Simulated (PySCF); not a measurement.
# C3H10SSi: the cost of one run

Programs: PySCF 2.14.0, with density-fitted response routines of our own. Each step states its level of theory. These are calculated values for one molecule in the gas phase, unless marked as measured. Atoms count from 0, in the outputs and in this text.

## (1) The starting structure

15 atoms, charge 0, multiplicity 1; geometry from: GFN2-xTB. The atoms were then displaced at random by about 0.01 Å, so the start is not that level's minimum.

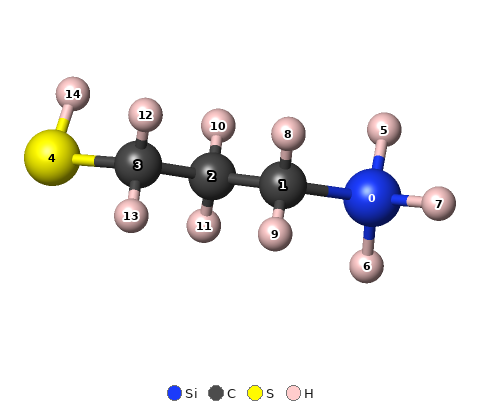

As it starts; silicon blue, carbon dark grey, sulfur yellow, hydrogen pink, atoms numbered.

## (2) Relaxing the molecule at PBE0-D3(BJ)/def2-SVP

What the job is given:

```
{"job": {"xc": "PBE0", "basis": "def2-SVP", "d3": "d3bj", "grid": 1, "shake": 0.01, "kind": "geom"}, "charge": 0, "multiplicity": 1}
Si    -2.266920     0.609820     0.632500
C     -0.727210     0.364520    -0.423850
C      0.383610    -0.305290     0.349960
C      1.669770    -0.491110    -0.514040
S      2.990110    -1.347680     0.362530
H     -1.953240     1.476620     1.779400
H     -2.772720    -0.663970     1.090400
H     -3.283170     1.306270    -0.197590
H     -0.364760     1.333090    -0.784100
H     -0.963170    -0.243000    -1.285770
H      0.656860     0.304220     1.236290
H      0.078990    -1.276030     0.732460
H      1.991600     0.470440    -0.885670
H      1.399240    -1.133560    -1.355670
H      3.145690    -0.421720     1.313430
```

On the command line:

```sh
OMP_NUM_THREADS=1 python probes_run.py task.json out
```

This one command runs all jobs of the session in turn.

Q: Estimate the wall time and peak memory of this first job on 1 thread of Arm Neoverse V2, shared host.

About 27 s, with a peak of 0.5 GiB.
